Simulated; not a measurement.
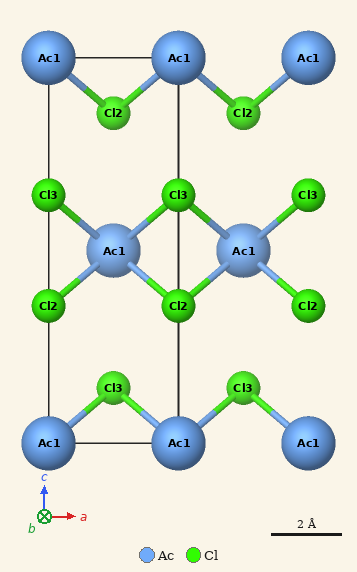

Solid AcCl$_{2}$ (built on the MoSi2 type), before the relaxation. Style: ball-and-stick. Shown: the conventional cell (2 times the calculation's cell), repeated 2 × 1 × 1 with one cell outlined, along the b axis. Lengths and directions refer to the drawn axes.

Computed with DFT PBEsol, scalar-relativistic, plane waves, PAW.

The input:
```yaml
crystal:
  lattice:
    - [-1.8637622549, 1.8637622549, 5.5299045314]
    - [1.8637622549, -1.8637622549, 5.5299045314]
    - [1.8637622549, 1.8637622549, -5.5299045314]
  atoms:
    - { symbol: Ac, position: [0.0, 0.0, 0.0] }
    - { symbol: Cl, position: [0.3564134295, 0.3564134295, 0.0] }
    - { symbol: Cl, position: [0.6435865705, 0.6435865705, 0.0] }
basis:
  ecutwfc: 600
  ecutrho_ratio: 5
kpoints:
  mp_grid: { grid: [12, 12, 12] }
hamiltonian:
  xc: pbesol
scf:
  occupations: { method: gaussian, width: 0.05 }
output:
  forces: true
  stress: true
  eigenvalues: true
relax:
  f_tol: 0.01
  max_steps: 40
  cell: { stress_tol: 0.1, fix: [volume] }
```

> What does the optimiser find from here?

The largest moves relative to the cell, 0.006 Å, are those of Cl2 and Cl3. Cl2 goes along +c. Ac stays in place. The drawn cell changes at constant volume: a = b 3.728 → 3.711 Å (−0.4 %), c 11.060 → 11.160 Å (+0.9 %). Near-neighbour distances that change, for instance: Ac1–Cl2 3.077 → 3.072 Å. The space group stays I4/mmm (No. 139). Over 3 accepted moves (4 points after the start) the energy falls by 0.3 meV per atom. Largest force component: 0.016 eV/Å at the start, 0.00016 eV/Å at the end. Pressure: 0.03 GPa at the start and 0.31 GPa at the end. The SCF was repeated once at an unchanged geometry on a basis and grid sized afresh for the cell, which shifted the energy by less than 0.05 meV per atom at most.

Final geometry:

```
Ac Cl
1.0
    -1.85539    1.85539    5.57993
     1.85539   -1.85539    5.57993
     1.85539    1.85539   -5.57993
Ac Cl
1 2
Cartesian
  -1.8554 1.8554 5.5799
  0.0000 0.0000 3.9831
  0.0000 0.0000 7.1767
```

After the run, drawn alike:

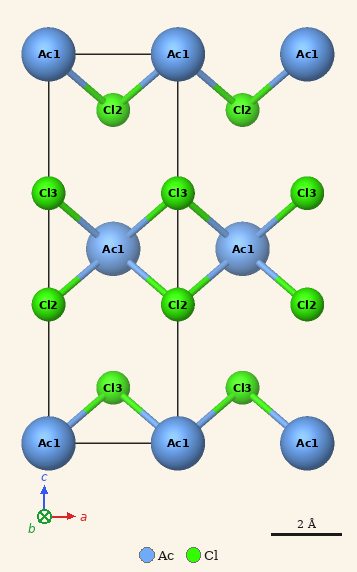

Limits of the set-up: an odd number of electrons was run without spin polarisation, which fails if the electron would localise.

Run time: the PBEsol fixed-volume relaxation behind this (3 atoms in its input) took 82 s of wall time on 4 threads (processor not recorded). The program was a development build.
